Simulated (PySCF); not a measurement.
## Electronic structure of C5H14AlP (SMILES C[P+](C)([AlH3-])C1CC1) in real space

```xyz
21

C    -0.7775   -1.7870   -0.9579
P    -0.5591   -0.2322   -0.0279
C    -1.7317   -0.3610    1.3646
Al   -0.9322    1.7663   -1.4095
C     1.0730   -0.3847    0.7371
C     1.7767    0.8631    1.2079
C     2.2788    0.1436    0.0019
H    -0.6398   -2.6664   -0.3105
H    -0.0424   -1.8161   -1.7751
H    -1.7853   -1.8081   -1.3974
H    -1.5869    0.5024    2.0294
H    -2.7599   -0.3301    0.9755
H    -1.5811   -1.2909    1.9336
H     0.2197    1.5827   -2.5188
H    -2.4437    1.4229   -1.8458
H    -0.7252    2.9269   -0.3131
H     1.2113   -1.2930    1.3363
H     1.2719    1.8223    1.0561
H     2.3453    0.7885    2.1381
H     3.2019   -0.4360    0.0818
H     2.1154    0.6099   -0.9746
```

Geometry: PBE0-D3(BJ)/def2-SVP.

These are results of PySCF, PBE0/def2-SVPD, SCF density, gas phase, not measurements.

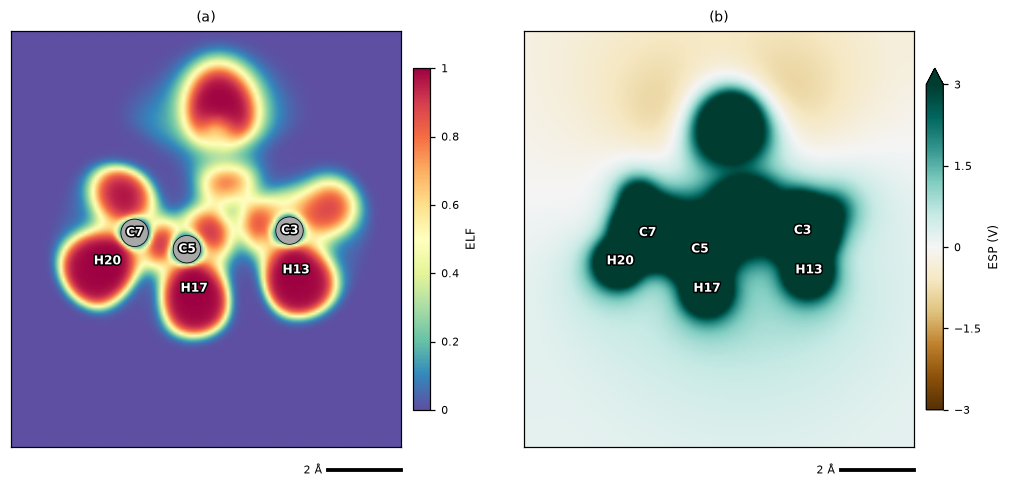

Figure 1. (a) ELF; (b) molecular electrostatic potential on the plane of atoms C7, C5 and H17. Grey discs cover the atomic cores in the ELF map.

Q: Read the bonding off the picture.

A: The section cuts through C and H sites. C–C (1.51 Å): the ELF peaks at about 0.85 between the atoms (a shared electron pair). C–H (1.10 Å): the ELF climbs to about 1 towards the hydrogen, as it does in any bond to H (a covalent bond by its length). In this plane, outside the dense part of the molecule, the potential is most negative (−0.9 V) near H16, which lies off the plane.

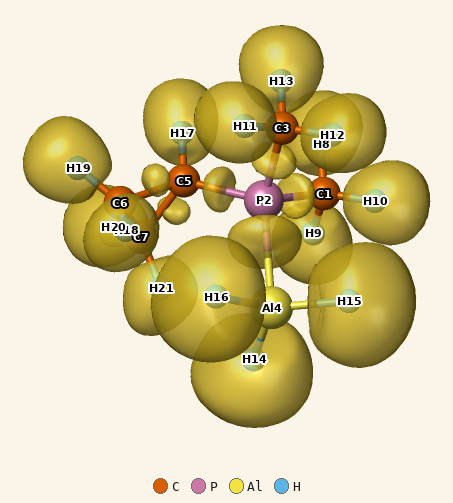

Figure 2. Isosurface of the ELF at 0.85 (yellow), seen at a tilt. Core shells and regions of very low density are left out.

Q: Identify the bonds, lone pairs and shells in this picture.

A: The surface consists of one region between bonded Al–P atoms (shared pairs), three regions between bonded C–C atoms (shared pairs), three regions between bonded C–P atoms (shared pairs) and 14 regions around hydrogen nuclei. Along the contacts the grid gives the following. C–C (1.49 Å): the ELF peaks at about 0.90 between the atoms, as expected for a covalent bond. C–P (1.81 Å): the ELF peaks at about 0.95 between the atoms: a shared electron pair.

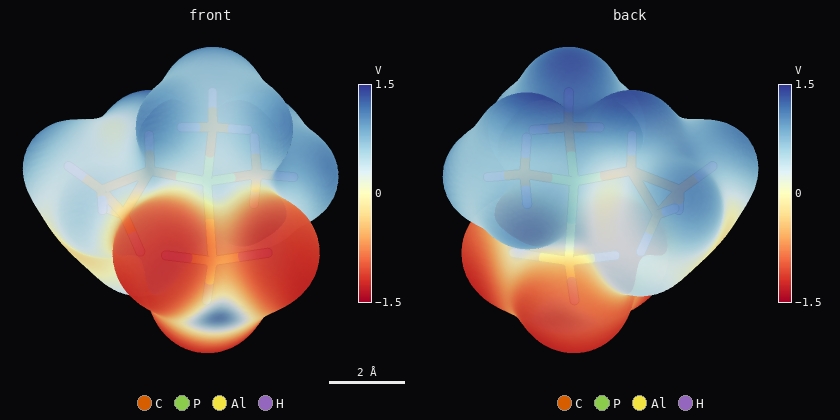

Figure 3. The electrostatic potential painted on the density surface at 0.002 e/bohr³, seen from the front and from behind; red is negative and blue positive.

Q: Describe the electrostatic potential map.

A: The most negative region (about −1.2 V, or −28 kcal/mol for a unit charge) lies over H14, H15 and H16, the most positive (about +1.4 V, or +32 kcal/mol for a unit charge) over H8, H13 and H17.

Q: What dipole moment does the calculation give?

A: Its dipole moment is 5.76 D.

Cost: a run of the TDDFT PBE0/def2-SVPD calculation behind this (21 atoms in its input) took 8.1 min of wall time on one thread of Arm Neoverse V2, with a peak memory of 1.1 GiB. The host was shared with other jobs, which can slow a run.
